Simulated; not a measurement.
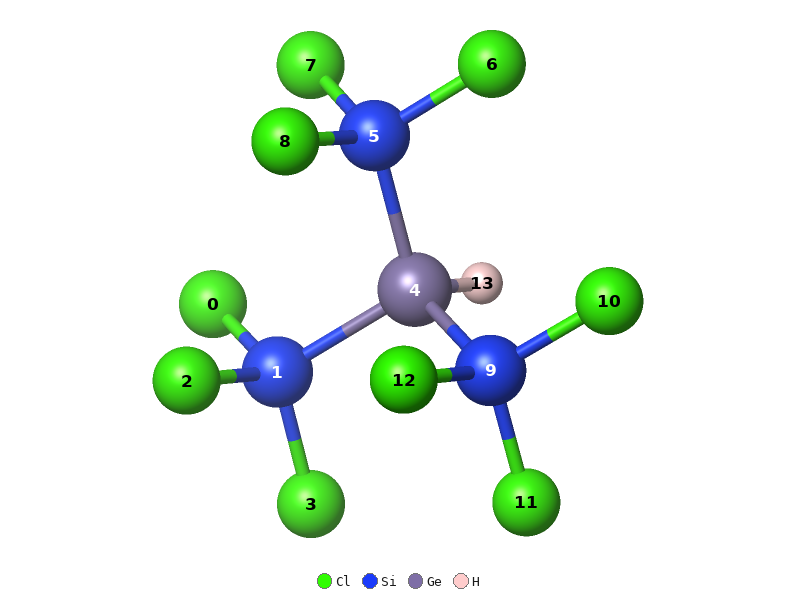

The structure as it stands in the input. Atoms are numbered from 0, in the order of the input.

Input file:

```yaml
crystal:
  periodic: [false, false, false]
  atoms:
    - {symbol: Cl, position_ang: [-2.296015, -0.524311, 2.819553]}
    - {symbol: Si, position_ang: [-0.491414, -0.950104, 1.977407]}
    - {symbol: Cl, position_ang: [0.954445, 0.094832, 2.954732]}
    - {symbol: Cl, position_ang: [-0.125096, -2.941531, 2.193914]}
    - {symbol: Ge, position_ang: [-0.507270, -0.365954, -0.324910]}
    - {symbol: Si, position_ang: [-0.938483, 1.958010, -0.560863]}
    - {symbol: Cl, position_ang: [-0.966742, 2.468921, -2.531952]}
    - {symbol: Cl, position_ang: [-2.744231, 2.421453, 0.258617]}
    - {symbol: Cl, position_ang: [0.507037, 3.038103, 0.377893]}
    - {symbol: Si, position_ang: [1.589210, -0.898698, -1.306129]}
    - {symbol: Cl, position_ang: [1.578309, -0.419901, -3.285440]}
    - {symbol: Cl, position_ang: [1.964680, -2.891539, -1.120290]}
    - {symbol: Cl, position_ang: [3.076158, 0.139995, -0.385429]}
    - {symbol: H, position_ang: [-1.613588, -1.158375, -1.038301]}
basis:
  gaussian: {orbitals: "6-31G*"}
hamiltonian: {xc: {name: r2SCAN}, dispersion: rvv10}
md: {timestep: 1 fs, n_steps: 30, ensemble: nvt_nose_hoover, temperature: 1500, initial_velocities: maxwell_boltzmann, seed: 54}
```

Command:

```sh
dft run in.yaml --threads 11 --pin off --events-out ev --progress --plain --max-ram 174080MiB --backend cuda --devices 0, --max-vram 75GiB
```

Result (its end):

```
mean field -192851.92906489 eV, -7087.1776734023 hartree, gradient 6.4e-6 eV, S^2 0.000000; 1 other end points of the search recorded, 0 dependent functions left out
the calculation of the forces begins
reference -192851.92907945 eV, -7087.1776739371 hartree; 114, 114 occupied and 151, 151 virtual orbitals, 3040 factors
md step    30: t =    30.00 fs  T =   863.3 K  F+E_penalty+E_count = -192851.92906489 eV  E_kin = 1.339085 eV  conserved = -192850.61726634 eV  (30 SCF iters)
Total energy: -192851.92907945 eV, -7087.1776739371 hartree
Atom 0 at    -2.248881    -0.558346     2.955588 Å, force     0.949800     0.115402    -0.715466 eV/Å
Atom 1 at    -0.483748    -0.986916     1.848683 Å, force     0.208189    -0.197291     1.300138 eV/Å
Atom 2 at     1.162128     0.235333     2.719805 Å, force    -1.608514    -1.311870    -0.620480 eV/Å
Atom 3 at    -0.321239    -3.078427     2.180999 Å, force     0.312008     1.064831    -0.152341 eV/Å
Atom 4 at    -0.475304    -0.408857    -0.493012 Å, force    -1.631630     0.647021     1.965240 eV/Å
Atom 5 at    -0.939456     1.920731    -0.397020 Å, force     0.211161     0.015135    -0.501939 eV/Å
Atom 6 at    -0.703867     2.140471    -2.442467 Å, force    -0.547087     0.512506    -0.303421 eV/Å
Atom 7 at    -2.816385     2.420931     0.315802 Å, force     0.555931    -0.014879    -0.211607 eV/Å
Atom 8 at     0.561075     3.125043     0.337313 Å, force    -0.395575    -0.124341     0.318106 eV/Å
Atom 9 at     1.585595    -0.758466    -1.265232 Å, force     0.387695    -1.229485    -0.450706 eV/Å
Atom 10 at     1.514539    -0.369906    -3.234043 Å, force     0.414355     0.174871    -0.864300 eV/Å
Atom 11 at     1.820198    -2.789736    -1.031288 Å, force     0.329417    -0.034609     0.022996 eV/Å
Atom 12 at     2.911150     0.294536    -0.227672 Å, force     0.976800     0.475010     0.201675 eV/Å
Atom 13 at    -1.546878    -1.101254    -1.328621 Å, force    -0.162551    -0.092301     0.012105 eV/Å
Dipole moment:    -0.064556    -0.023312    -0.396162 e Å
```

The run converged.

Run time: the calculation behind this (14 atoms in its input) took 52 s of wall time on one NVIDIA H100 GPU, with 11 threads of AMD EPYC 7R13. The host was shared, so the time is rough. The program was a development build.
